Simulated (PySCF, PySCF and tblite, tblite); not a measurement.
**PhCH2CHF2 (C₈H₈F₂): conformers and averaged spectra**

Aim: find the conformers of PhCH2CHF2 (C₈H₈F₂) (`FC(F)Cc1ccccc1`), weigh them, and average their properties.

Computed with tblite 0.8.0 (tight binding) and PySCF 2.14.0 (DFT, with response routines of our own); each step states its level. Atoms count from 0 throughout.

## (1) The molecule as given

18 atoms, charge 0, multiplicity 1; geometry from: MMFF94s geometry.

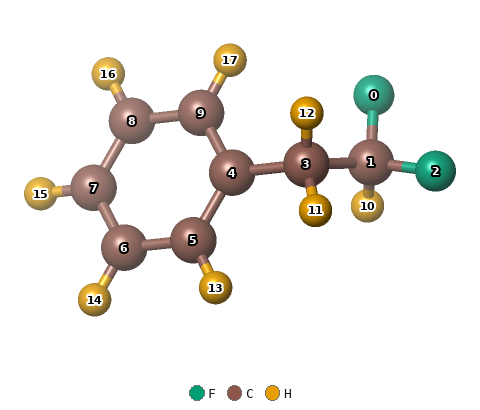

The starting geometry (fluorine teal, carbon brown, hydrogen amber), atoms numbered.

## (2) GFN2-xTB relaxation, conformer 1

What the job is given:

```
{"job": {"xc": "GFN2-xTB", "basis": "xTB", "kind": "relax"}, "charge": 0, "multiplicity": 1}
F     -2.530200     0.462000     1.524600
C     -2.411500    -0.520300     0.594900
F     -3.658900    -0.857100     0.222200
C     -1.634200    -0.010900    -0.610200
C     -0.151400     0.080700    -0.333800
C      0.732700    -0.841500    -0.912600
C      2.108300    -0.748300    -0.660800
C      2.608400     0.263500     0.169800
C      1.732900     1.178500     0.736900
C      0.353900     1.093900     0.488600
H     -1.952200    -1.398900     1.079200
H     -1.821900    -0.686700    -1.452300
H     -2.016800     0.968200    -0.890400
H      0.377100    -1.636600    -1.559400
H      2.787300    -1.461200    -1.101300
H      3.666300     0.329000     0.373500
H      2.113800     1.973800     1.380500
H     -0.312400     1.818200     0.938800
```

Started as:

```bash
$ OMP_NUM_THREADS=1 python ens_run.py task.json out
```

The driver reads the study from task.json and runs its stages one after another.

What it wrote:

```text
step      E/eV     max force
  0    -834.44881    0.814
  1    -834.47772    0.407
  2    -834.48936    0.277
  3    -834.49609    0.140
  4    -834.49702    0.082
  5    -834.49779    0.052
  6    -834.49822    0.050
  7    -834.49863    0.050
  8    -834.49889    0.044
  9    -834.49909    0.032
 10    -834.49909    0.032
 11    -834.49917    0.023
 12    -834.49934    0.032
 13    -834.49941    0.026
 14    -834.49952    0.029
 15    -834.49962    0.028
 16    -834.49975    0.026
 17    -834.49989    0.031
 18    -834.50006    0.034
 19    -834.50023    0.036
 20    -834.50039    0.036
 21    -834.50050    0.027
 22    -834.50058    0.022
 23    -834.50066    0.022
 24    -834.50076    0.030
 25    -834.50088    0.026
 26    -834.50098    0.026
 27    -834.50106    0.024
 28    -834.50113    0.021
 29    -834.50122    0.025
 30    -834.50133    0.024
 31    -834.50143    0.022
 32    -834.50151    0.021
 33    -834.50160    0.025
 34    -834.50172    0.024
 35    -834.50186    0.028
 36    -834.50201    0.029
 37    -834.50212    0.024
 38    -834.50221    0.021
 39    -834.50228    0.017
 40    -834.50234    0.016
 41    -834.50237    0.012
 42    -834.50239    0.013
 43    -834.50242    0.012
 44    -834.50245    0.013
 45    -834.50248    0.014
 46    -834.50253    0.019
 47    -834.50258    0.020
 48    -834.50265    0.019
 49    -834.50274    0.029
 50    -834.50285    0.032
 51    -834.50297    0.024
 52    -834.50308    0.026
 53    -834.50318    0.024
 54    -834.50330    0.032
 55    -834.50349    0.038
 56    -834.50372    0.037
 57    -834.50395    0.034
 58    -834.50414    0.026
 59    -834.50428    0.024
 60    -834.50441    0.025
 61    -834.50457    0.027
 62    -834.50471    0.034
 63    -834.50490    0.036
 64    -834.50509    0.039
 65    -834.50547    0.049
 66    -834.50577    0.060
 67    -834.50622    0.051
 68    -834.50645    0.050
 69    -834.50665    0.025
 70    -834.50676    0.024
 71    -834.50682    0.023
 72    -834.50687    0.020
 73    -834.50690    0.014
 74    -834.50692    0.010
 75    -834.50695    0.010
 76    -834.50696    0.010
 77    -834.50698    0.008
 78    -834.50698    0.006
 79    -834.50699    0.007
 80    -834.50700    0.008
 81    -834.50700    0.007
 82    -834.50701    0.007
 83    -834.50702    0.007
 84    -834.50703    0.008
 85    -834.50705    0.008
 86    -834.50707    0.011
 87    -834.50709    0.011
 88    -834.50711    0.015
 89    -834.50713    0.016
 90    -834.50717    0.013
 91    -834.50721    0.012
 92    -834.50723    0.010
 93    -834.50725    0.009
 94    -834.50726    0.008
 95    -834.50727    0.007
 96    -834.50728    0.007
 97    -834.50729    0.006
 98    -834.50729    0.006
 99    -834.50730    0.005
100    -834.50731    0.006
101    -834.50731    0.006
102    -834.50732    0.004
103    -834.50732    0.003
```

Gain 0.059 eV; displacement 0.22 Å root mean square.

**GFN2-xTB relaxation, conformer 2**

What the job is given:

```
{"job": {"xc": "GFN2-xTB", "basis": "xTB", "kind": "relax"}, "charge": 0, "multiplicity": 1}
F     -2.214800    -1.131300     1.373000
C     -2.502800    -0.042300     0.594800
F     -2.258900     1.052700     1.361300
C     -1.639500    -0.030900    -0.659700
C     -0.155900    -0.007800    -0.363100
C      0.512600     1.215900    -0.240100
C      1.888400     1.248400     0.023800
C      2.603500     0.058900     0.171000
C      1.942000    -1.170100     0.046300
C      0.562800    -1.199200    -0.215400
H     -3.564500    -0.072200     0.349400
H     -1.868400    -0.930300    -1.251300
H     -1.905700     0.832700    -1.255800
H     -0.018500     2.155300    -0.334300
H      2.397000     2.206600     0.133400
H      3.660500     0.078600     0.389200
H      2.489200    -2.092900     0.166000
H      0.064300    -2.165700    -0.300000
```

What it wrote:

```text
step      E/eV     max force
  0    -834.40198    0.956
  1    -834.43883    0.398
  2    -834.45327    0.238
  3    -834.46150    0.110
  4    -834.46241    0.091
  5    -834.46313    0.068
  6    -834.46367    0.064
  7    -834.46408    0.046
  8    -834.46440    0.047
  9    -834.46469    0.040
 10    -834.46496    0.044
 11    -834.46523    0.045
 12    -834.46551    0.041
 13    -834.46577    0.044
 14    -834.46602    0.042
 15    -834.46628    0.038
 16    -834.46628    0.038
 17    -834.46641    0.025
 18    -834.46665    0.033
 19    -834.46673    0.032
 20    -834.46691    0.025
 21    -834.46703    0.023
 22    -834.46712    0.022
 23    -834.46723    0.027
 24    -834.46735    0.028
 25    -834.46747    0.025
 26    -834.46757    0.031
 27    -834.46769    0.035
 28    -834.46786    0.034
 29    -834.46811    0.037
 30    -834.46842    0.043
 31    -834.46873    0.041
 32    -834.46898    0.039
 33    -834.46915    0.031
 34    -834.46924    0.019
 35    -834.46930    0.017
 36    -834.46935    0.014
 37    -834.46939    0.016
 38    -834.46941    0.013
 39    -834.46943    0.009
 40    -834.46944    0.009
 41    -834.46945    0.008
 42    -834.46946    0.007
 43    -834.46947    0.006
 44    -834.46947    0.006
 45    -834.46948    0.007
 46    -834.46949    0.007
 47    -834.46950    0.005
 48    -834.46950    0.004
 49    -834.46951    0.005
 50    -834.46951    0.005
 51    -834.46951    0.003
```

Relaxing gained 0.068 eV and moved the atoms by 0.06 Å on average (rms).

## (3) DFT optimisation, start 1: PBE0-D3(BJ)/def2-SVP

What the job is given:

```
{"job": {"kind": "geom", "xc": "PBE0", "basis": "def2-SVP", "d3": "d3bj", "grid": 1, "maxiter": 40}, "charge": 0, "multiplicity": 1}
F     -2.324562     0.080781     1.662297
C     -2.337764    -0.648768     0.521000
F     -3.646753    -0.851368     0.223313
C     -1.634969     0.090228    -0.611133
C     -0.154998     0.159423    -0.348066
C      0.686314    -0.849133    -0.800073
C      2.043066    -0.802178    -0.532688
C      2.570787     0.250734     0.195051
C      1.737016     1.256195     0.653449
C      0.380688     1.211018     0.383278
H     -1.888756    -1.628640     0.746440
H     -1.843622    -0.451265    -1.535181
H     -2.067045     1.090427    -0.679479
H      0.278057    -1.672319    -1.369467
H      2.689164    -1.588986    -0.892910
H      3.629537     0.287033     0.403705
H      2.143111     2.078394     1.223428
H     -0.268028     1.994742     0.745380
```

What it wrote:

```text
step      E/eV     max force
  0    -13835.43521   0.8721
  1    -13835.48496   0.2462
  2    -13835.48928   0.1569
  3    -13835.49229   0.0932
  4    -13835.49292   0.0724
  5    -13835.49297   0.1319
  6    -13835.49365   0.0402
  7    -13835.49400   0.0435
  8    -13835.49300   0.2061
  9    -13835.49405   0.0807
 10    -13835.49442   0.0242
```

It took 2.9 min on 1 thread of Arm Neoverse V2, shared host; peak memory 0.74 GiB.

Gain 0.059 eV; displacement 0.20 Å root mean square.

## (4) DFT optimisation, start 2: PBE0-D3(BJ)/def2-SVP

What the job is given:

```
{"job": {"kind": "geom", "xc": "PBE0", "basis": "def2-SVP", "d3": "d3bj", "grid": 1, "maxiter": 40}, "charge": 0, "multiplicity": 1}
F     -2.125272    -1.120074     1.363437
C     -2.435745    -0.046995     0.597120
F     -2.169614     1.047180     1.350187
C     -1.626929    -0.038247    -0.697751
C     -0.148433    -0.005343    -0.407583
C      0.510111     1.207837    -0.259709
C      1.859637     1.237672     0.043877
C      2.561769     0.055466     0.204799
C      1.908966    -1.157081     0.063354
C      0.559498    -1.187810    -0.240281
H     -3.524505    -0.070346     0.424461
H     -1.891828    -0.937205    -1.256396
H     -1.929056     0.841685    -1.267675
H     -0.037283     2.131832    -0.377215
H      2.363108     2.186447     0.156704
H      3.615159     0.079065     0.442039
H      2.450926    -2.082409     0.191499
H      0.050733    -2.135358    -0.342525
```

What it wrote:

```text
step      E/eV     max force
  0    -13835.42653   1.0061
  1    -13835.47229   0.1709
  2    -13835.47351   0.0384
  3    -13835.47355   0.0149
```

Run time: 64 s. Hardware: 1 thread of Arm Neoverse V2, shared host; peak memory 0.75 GiB.

The energy fell by 0.047 eV, and the atoms moved 0.03 Å (root mean square).

## (5) DFT optimisation, start 3: PBE0-D3(BJ)/def2-SVP

What the job is given:

```
{"job": {"kind": "geom", "xc": "PBE0", "basis": "def2-SVP", "d3": "d3bj", "grid": 1, "maxiter": 40}, "charge": 0, "multiplicity": 1}
F      2.390536    -1.276934     1.256133
C      2.617004    -0.204152     0.459296
F      2.798974    -0.669019    -0.800816
C      1.453933     0.778933     0.518894
C      0.078963     0.296702     0.103363
C     -0.339983    -1.035733     0.207582
C     -1.624166    -1.413590    -0.194632
C     -2.507078    -0.466077    -0.706237
C     -2.107360     0.862331    -0.816795
C     -0.824739     1.240589    -0.415238
H      3.547347     0.270346     0.784266
H      1.373701     1.138451     1.552334
H      1.706098     1.633187    -0.121693
H      0.319364    -1.806008     0.601849
H     -1.933079    -2.452179    -0.106863
H     -3.504502    -0.763761    -1.017818
H     -2.793346     1.604888    -1.215535
H     -0.532001     2.284401    -0.510019
```

What it wrote:

```text
step      E/eV     max force
  0    -13835.37133   0.8721
  1    -13835.41718   0.2316
  2    -13835.42540   0.2029
  3    -13835.42569   0.1505
  4    -13835.43072   0.1044
  5    -13835.43217   0.0927
  6    -13835.43371   0.1114
  7    -13835.43547   0.0926
  8    -13835.43843   0.2899
  9    -13835.43401   0.6628
 10    -13835.44205   0.2657
 11    -13835.44585   0.2246
 12    -13835.44971   0.3603
 13    -13835.45214   0.2112
 14    -13835.45473   0.1831
 15    -13835.45658   0.1887
 16    -13835.45953   0.2185
 17    -13835.46216   0.0967
 18    -13835.46157   0.4022
 19    -13835.46707   0.1564
 20    -13835.46906   0.1336
 21    -13835.46905   0.2857
 22    -13835.47110   0.0416
 23    -13835.47177   0.1176
 24    -13835.47291   0.1965
 25    -13835.47412   0.0834
 26    -13835.47426   0.1206
 27    -13835.47476   0.0486
 28    -13835.47475   0.0370
 29    -13835.47483   0.0191
```

It took 8 min on 1 thread of Arm Neoverse V2, shared host; peak memory 0.75 GiB.

The energy fell by 0.103 eV, and the atoms moved 0.72 Å (root mean square).

## (6) Shieldings, conformer 1: wB97X-D/pcSseg-1 in chloroform

What the job is given:

```
{"job": {"xc": "wB97X-D", "basis": "pcSseg-1", "solvent": "chloroform", "kind": "nmr", "pop": true}, "charge": 0, "multiplicity": 1}
F     -2.378545     0.382223     1.586162
C     -2.414208    -0.525482     0.581364
F     -3.711161    -0.685881     0.229282
C     -1.623405    -0.030698    -0.608356
C     -0.147055     0.084686    -0.345126
C      0.749948    -0.837954    -0.893482
C      2.117338    -0.745730    -0.637870
C      2.607362     0.272744     0.176265
C      1.722013     1.196309     0.731869
C      0.356931     1.102900     0.473814
H     -2.037582    -1.485513     0.978534
H     -1.813469    -0.727053    -1.437393
H     -2.057054     0.941757    -0.891434
H      0.372332    -1.637218    -1.537557
H      2.802935    -1.472599    -1.080347
H      3.678840     0.349231     0.376142
H      2.098371     1.998800     1.370720
H     -0.332348     1.825795     0.915757
```

What it wrote:

```text
coarse grid: 15824 points
cycle   1  E = -508.9665199943  dE =  1.923e+00  |g| = 7.411e-01  |ddm| = 3.975e+00
cycle   2  E = -508.9732387752  dE = -6.719e-03  |g| = 8.125e-01  |ddm| = 9.444e-01
cycle   3  E = -509.0698126507  dE = -9.657e-02  |g| = 5.169e-02  |ddm| = 4.199e-01
cycle   4  E = -509.0703378052  dE = -5.252e-04  |g| = 2.422e-02  |ddm| = 7.171e-02
cycle   5  E = -509.0704711638  dE = -1.334e-04  |g| = 3.958e-03  |ddm| = 3.204e-02
cycle   6  E = -509.0704752758  dE = -4.112e-06  |g| = 1.698e-03  |ddm| = 5.426e-03
final grid: 155848 points
cycle   7  E = -509.1481733735  dE = -2.065e-04  |g| = 7.990e-03  |ddm| = 5.572e-02
cycle   8  E = -509.1481742880  dE = -9.144e-07  |g| = 8.392e-03  |ddm| = 1.242e-02
cycle   9  E = -509.1481844834  dE = -1.020e-05  |g| = 5.169e-04  |ddm| = 4.982e-03
cycle  10  E = -509.1481845567  dE = -7.327e-08  |g| = 2.609e-04  |ddm| = 1.373e-03
cycle  11  E = -509.1481845732  dE = -1.651e-08  |g| = 3.482e-05  |ddm| = 2.802e-04
cycle  12  E = -509.1481845738  dE = -6.495e-10  |g| = 1.938e-05  |ddm| = 1.144e-04
converged SCF energy = -509.1481845738

GIAO shielding tensors (ppm)
atom      isotropic    diamagn.    paramagn.     s11        s22        s33       span
  0 F      319.631     476.055    -156.424    232.395    340.178    386.319    153.923
  1 C       63.611     245.865    -182.254     46.000     66.780     78.054     32.054
  2 F      310.999     468.450    -157.451    211.785    340.822    380.391    168.605
  3 C      141.577     246.459    -104.882    126.334    138.918    159.478     33.144
  4 C       44.079     262.119    -218.040    -63.954     21.063    175.128    239.082
  5 C       47.441     252.240    -204.799    -60.808     42.042    161.089    221.897
  6 C       48.947     254.450    -205.503    -64.247     35.281    175.806    240.053
  7 C       49.877     254.702    -204.825    -63.005     34.488    178.150    241.155
  8 C       49.004     254.384    -205.380    -64.665     35.194    176.484    241.149
  9 C       46.437     252.376    -205.939    -64.451     34.199    169.565    234.016
 10 H       25.651      28.925      -3.273     23.363     25.250     28.341      4.977
 11 H       28.565      30.317      -1.752     23.377     29.298     33.020      9.643
 12 H       28.189      29.176      -0.987     25.413     27.291     31.863      6.450
 13 H       23.853      32.553      -8.701     20.077     23.095     28.386      8.309
 14 H       23.733      29.626      -5.893     20.318     24.315     26.566      6.249
 15 H       23.770      29.030      -5.259     20.479     24.537     26.295      5.815
 16 H       23.715      29.935      -6.220     20.238     24.135     26.772      6.534
 17 H       23.648      32.769      -9.121     19.528     22.278     29.138      9.610
```

Wall time 46 s (1 thread of Arm Neoverse V2, shared host); peak memory 1.2 GiB.

Key values: HOMO -9.05 eV, LUMO 1.33 eV; dipole 2.33 D.

## (7) Single-point energy, conformer 1: B3LYP/def2-SVPD in chloroform

The job, as its differences from that of step 6:

```diff
@@ -1,2 +1,2 @@
-{"job": {"xc": "wB97X-D", "basis": "pcSseg-1", "solvent": "chloroform", "kind": "nmr", "pop": true}, "charge": 0, "multiplicity": 1}
+{"job": {"xc": "B3LYP", "basis": "def2-SVPD", "solvent": "chloroform", "kind": "sp"}, "charge": 0, "multiplicity": 1}
 F     -2.378545     0.382223     1.586162
```

What it wrote:

```text
coarse grid: 15824 points
cycle   1  E = -508.8381318172  dE =  1.387e+00  |g| = 6.955e-01  |ddm| = 2.327e+01
cycle   2  E = -508.7603406108  dE =  7.779e-02  |g| = 9.908e-01  |ddm| = 5.282e+00
cycle   3  E = -508.9332153816  dE = -1.729e-01  |g| = 8.704e-02  |ddm| = 1.822e+00
cycle   4  E = -508.9345572798  dE = -1.342e-03  |g| = 3.646e-02  |ddm| = 4.862e-01
cycle   5  E = -508.9348607821  dE = -3.035e-04  |g| = 1.072e-02  |ddm| = 1.441e-01
cycle   6  E = -508.9348877662  dE = -2.698e-05  |g| = 4.261e-03  |ddm| = 4.567e-02
cycle   7  E = -508.9348925726  dE = -4.806e-06  |g| = 4.243e-04  |ddm| = 1.357e-02
final grid: 155848 points
cycle   8  E = -509.0219924169  dE = -5.541e-05  |g| = 7.352e-03  |ddm| = 3.595e-01
cycle   9  E = -509.0219841729  dE =  8.244e-06  |g| = 1.017e-02  |ddm| = 6.509e-02
cycle  10  E = -509.0220039181  dE = -1.975e-05  |g| = 8.736e-04  |ddm| = 2.690e-02
cycle  11  E = -509.0220040767  dE = -1.586e-07  |g| = 1.850e-04  |ddm| = 3.623e-03
cycle  12  E = -509.0220040831  dE = -6.392e-09  |g| = 8.584e-05  |ddm| = 1.082e-03
cycle  13  E = -509.0220040849  dE = -1.822e-09  |g| = 2.928e-05  |ddm| = 3.055e-04
cycle  14  E = -509.0220040851  dE = -2.328e-10  |g| = 5.583e-06  |ddm| = 1.156e-04
converged SCF energy = -509.0220040851
```

Wall time 29 s (1 thread of Arm Neoverse V2, shared host); peak memory 1.1 GiB.

In short: HOMO -7.04 eV, LUMO -0.61 eV; dipole 2.49 D.

## (8) Shieldings, conformer 2: wB97X-D/pcSseg-1 in chloroform

What the job is given:

```
{"job": {"xc": "wB97X-D", "basis": "pcSseg-1", "solvent": "chloroform", "kind": "nmr", "pop": false}, "charge": 0, "multiplicity": 1}
F     -2.164728    -1.135350     1.348964
C     -2.464325    -0.051664     0.598483
F     -2.213044     1.047224     1.344804
C     -1.632193    -0.035363    -0.666182
C     -0.153930    -0.003668    -0.395342
C      0.517925     1.214573    -0.252629
C      1.880058     1.245744     0.037678
C      2.588808     0.055858     0.195345
C      1.926621    -1.163719     0.063555
C      0.564586    -1.191711    -0.227083
H     -3.548485    -0.075911     0.385249
H     -1.904731    -0.927384    -1.250364
H     -1.941816     0.843917    -1.251422
H     -0.035134     2.150126    -0.368471
H      2.391163     2.205858     0.141017
H      3.657803     0.078865     0.419810
H      2.474432    -2.100938     0.187448
H      0.048233    -2.150142    -0.322518
```

What it wrote:

```text
coarse grid: 15824 points
cycle   1  E = -508.9639587917  dE =  1.934e+00  |g| = 7.459e-01  |ddm| = 3.970e+00
cycle   2  E = -508.9705338602  dE = -6.575e-03  |g| = 8.207e-01  |ddm| = 9.359e-01
cycle   3  E = -509.0691421592  dE = -9.861e-02  |g| = 5.083e-02  |ddm| = 4.113e-01
cycle   4  E = -509.0696581053  dE = -5.159e-04  |g| = 2.366e-02  |ddm| = 7.004e-02
cycle   5  E = -509.0697851542  dE = -1.270e-04  |g| = 3.507e-03  |ddm| = 3.061e-02
cycle   6  E = -509.0697886885  dE = -3.534e-06  |g| = 1.307e-03  |ddm| = 5.169e-03
final grid: 155848 points
cycle   7  E = -509.1478991058  dE = -2.046e-04  |g| = 7.663e-03  |ddm| = 5.698e-02
cycle   8  E = -509.1479012776  dE = -2.172e-06  |g| = 7.609e-03  |ddm| = 1.226e-02
cycle   9  E = -509.1479094040  dE = -8.126e-06  |g| = 6.259e-04  |ddm| = 4.453e-03
cycle  10  E = -509.1479094907  dE = -8.670e-08  |g| = 3.236e-04  |ddm| = 1.435e-03
cycle  11  E = -509.1479095152  dE = -2.455e-08  |g| = 3.052e-05  |ddm| = 3.659e-04
cycle  12  E = -509.1479095158  dE = -5.734e-10  |g| = 1.342e-05  |ddm| = 1.162e-04
converged SCF energy = -509.1479095158

GIAO shielding tensors (ppm)
atom      isotropic    diamagn.    paramagn.     s11        s22        s33       span
  0 F      319.935     476.732    -156.797    216.348    329.198    414.260    197.912
  1 C       67.303     232.800    -165.498     47.014     68.684     86.210     39.196
  2 F      319.750     476.719    -156.969    216.075    329.222    413.953    197.878
  3 C      142.082     248.196    -106.114    131.466    138.655    156.126     24.660
  4 C       45.660     261.693    -216.033    -64.222     24.541    176.660    240.882
  5 C       45.968     251.881    -205.912    -64.721     38.351    164.275    228.996
  6 C       49.490     254.508    -205.018    -63.891     36.270    176.091    239.982
  7 C       50.221     254.650    -204.430    -62.802     35.219    178.245    241.046
  8 C       49.500     254.504    -205.004    -63.884     36.279    176.105    239.990
  9 C       45.962     251.893    -205.931    -64.746     38.095    164.536    229.283
 10 H       25.292      25.252       0.039     22.153     24.081     29.641      7.487
 11 H       28.391      30.065      -1.674     24.684     27.326     33.163      8.479
 12 H       28.397      30.091      -1.694     24.667     27.363     33.161      8.494
 13 H       23.786      32.596      -8.810     20.122     22.607     28.628      8.506
 14 H       23.740      29.804      -6.064     20.315     24.275     26.629      6.315
 15 H       23.775      29.085      -5.310     20.447     24.591     26.288      5.841
 16 H       23.740      29.814      -6.074     20.313     24.271     26.635      6.322
 17 H       23.783      32.601      -8.818     20.117     22.582     28.649      8.532
```

Wall time 45 s (1 thread of Arm Neoverse V2, shared host); peak memory 1.2 GiB.

Key values: HOMO -8.98 eV, LUMO 1.40 eV; dipole 2.33 D.

(Part 1 of 2 ends here.)
